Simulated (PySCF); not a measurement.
# NMR shielding calculation, with input and output: C2H8N2

C2H8N2, computed with GIAO PBE0/pcSseg-1 NMR shielding, non-relativistic, IEF-PCM chloroform (PySCF 2.14.0).

The geometry comes from this level: PBE0-D3(BJ)/def2-SVP. Figures and captions count atoms from 1; the log counts them from 0 in places.

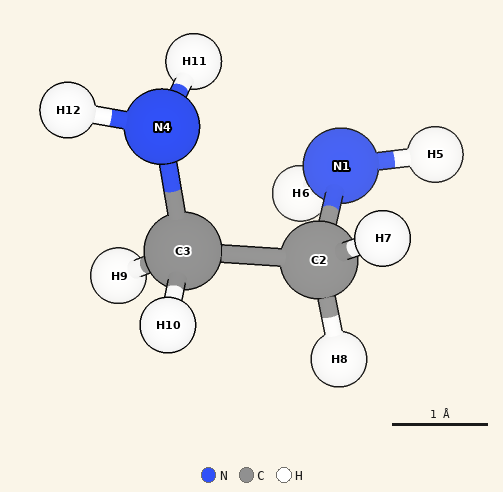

Figure 1. The structure as given in the input (ball-and-stick view, seen at a tilt; atoms are numbered from 1 in the order of the input).

Input
```
{"job": {"xc": "PBE0", "basis": "pcSseg-1", "solvent": "chloroform", "kind": "nmr", "pop": false}, "charge": 0, "multiplicity": 1}
N     -1.341334    -0.699428     0.295331
C     -0.672406     0.552937    -0.012245
C      0.622357     0.283653    -0.760742
N      1.500875    -0.506371     0.070856
H     -2.072406    -0.567028     0.989036
H     -1.790862    -1.079572    -0.535550
H     -0.414525     1.044768     0.939908
H     -1.288124     1.270844    -0.592801
H      0.361867    -0.186412    -1.738101
H      1.098549     1.249180    -1.006431
H      0.957199    -1.295245     0.423436
H      2.275461    -0.886210    -0.467376
```

The first line tells a small driver script what to run in PySCF; the rest is the geometry in Å.

Command:
```bash
OMP_NUM_THREADS=1 python <driver script> task.json out
```

Output
```
coarse grid: 9256 points
cycle   1  E = -190.2187710783  dE =  2.555e-01  |g| = 4.214e-01  |ddm| = 2.812e+00
cycle   2  E = -190.2044737051  dE =  1.430e-02  |g| = 5.090e-01  |ddm| = 7.308e-01
cycle   3  E = -190.2598151946  dE = -5.534e-02  |g| = 3.373e-02  |ddm| = 3.972e-01
cycle   4  E = -190.2600081086  dE = -1.929e-04  |g| = 1.086e-02  |ddm| = 2.595e-02
cycle   5  E = -190.2600297208  dE = -2.161e-05  |g| = 4.887e-03  |ddm| = 1.121e-02
cycle   6  E = -190.2600352142  dE = -5.493e-06  |g| = 3.696e-04  |ddm| = 3.528e-03
final grid: 87376 points
cycle   7  E = -190.2777271724  dE = -2.195e-05  |g| = 7.964e-03  |ddm| = 1.762e-02
cycle   8  E = -190.2777205506  dE =  6.622e-06  |g| = 9.776e-03  |ddm| = 1.340e-02
cycle   9  E = -190.2777420839  dE = -2.153e-05  |g| = 3.981e-04  |ddm| = 7.227e-03
cycle  10  E = -190.2777421118  dE = -2.788e-08  |g| = 1.871e-04  |ddm| = 3.771e-04
cycle  11  E = -190.2777421190  dE = -7.261e-09  |g| = 2.654e-05  |ddm| = 1.328e-04
cycle  12  E = -190.2777421192  dE = -1.561e-10  |g| = 3.435e-06  |ddm| = 2.796e-05
```

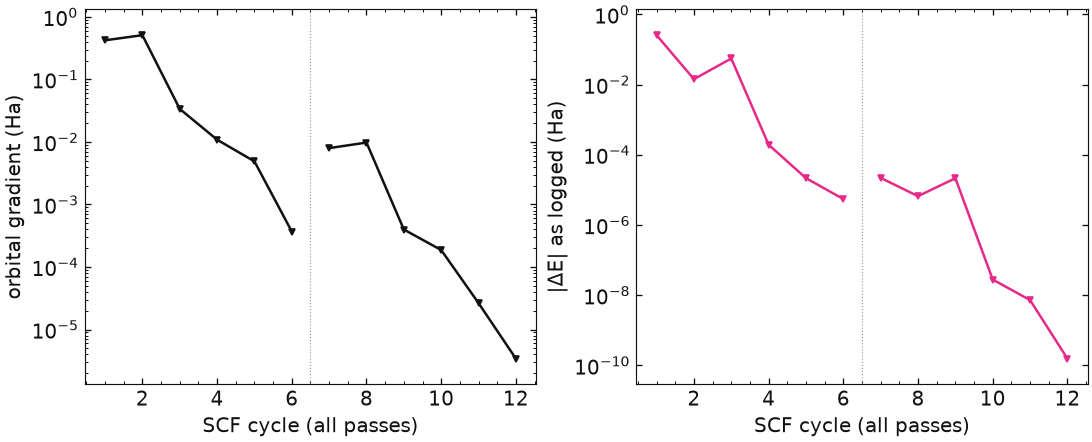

Figure 2. Convergence of the self-consistent field: orbital gradient and size of the energy change against the SCF cycle. The dotted line marks the change from a coarse to the final integration grid. The first 6 cycles use a coarse grid, the final grid takes over at cycle 7, and the field converges after 12 cycles in all.

```
converged SCF energy = -190.2777421192

GIAO shielding tensors (ppm)
atom      isotropic    diamagn.    paramagn.     s11        s22        s33       span
  0 N      238.240     314.680     -76.440    192.269    249.216    273.234     80.965
  1 C      138.599     243.649    -105.050    122.639    141.705    151.452     28.812
  2 C      138.714     244.373    -105.659    128.333    134.219    153.590     25.257
  3 N      238.168     315.707     -77.539    201.947    250.246    262.311     60.365
  4 H       30.509      29.980       0.529     23.003     27.247     41.277     18.274
  5 H       31.361      30.669       0.692     24.427     28.363     41.294     16.867
  6 H       28.750      29.614      -0.864     24.532     27.377     34.339      9.807
  7 H       28.215      29.320      -1.105     22.510     27.523     34.612     12.102
  8 H       28.474      30.016      -1.541     24.068     26.969     34.387     10.319
  9 H       28.715      29.256      -0.541     24.373     27.260     34.512     10.139
 10 H       29.513      31.329      -1.816     20.703     30.135     37.702     16.999
 11 H       30.829      29.993       0.836     23.457     27.383     41.647     18.190
```

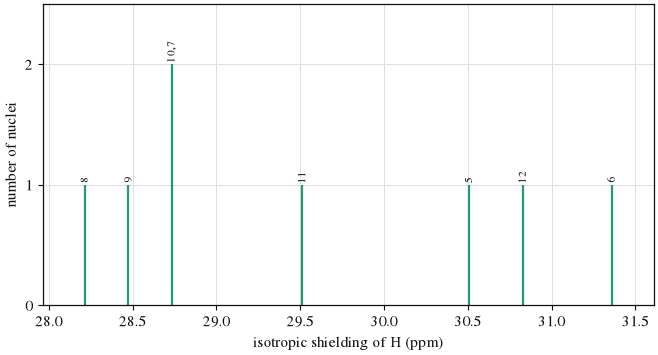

Figure 3. Isotropic shieldings of the hydrogen nuclei in this fixed geometry, labelled by atom number; shielding grows to the right, so chemical shift grows to the left. The least shielded is H8 (28.2 ppm), the most shielded H6 (31.4 ppm).

Results in brief

| quantity | value |
| --- | --- |
| outcome | converged |
| total energy | −190.277742 hartree |
| HOMO | −6.55 eV |
| LUMO | 1.59 eV |
| dipole moment | 2.46 D |
| isotropic shielding, N | 238.2 to 238.2 ppm |
| isotropic shielding, C | 138.6 to 138.7 ppm |
| isotropic shielding, H | 28.2 to 31.4 ppm |
| hardware | 1 CPU thread, shared host |
| wall time | 5.6 s |
| peak memory | 0.56 GiB |

Hardware used: one thread of Arm Neoverse V2. The machine was shared with other jobs.
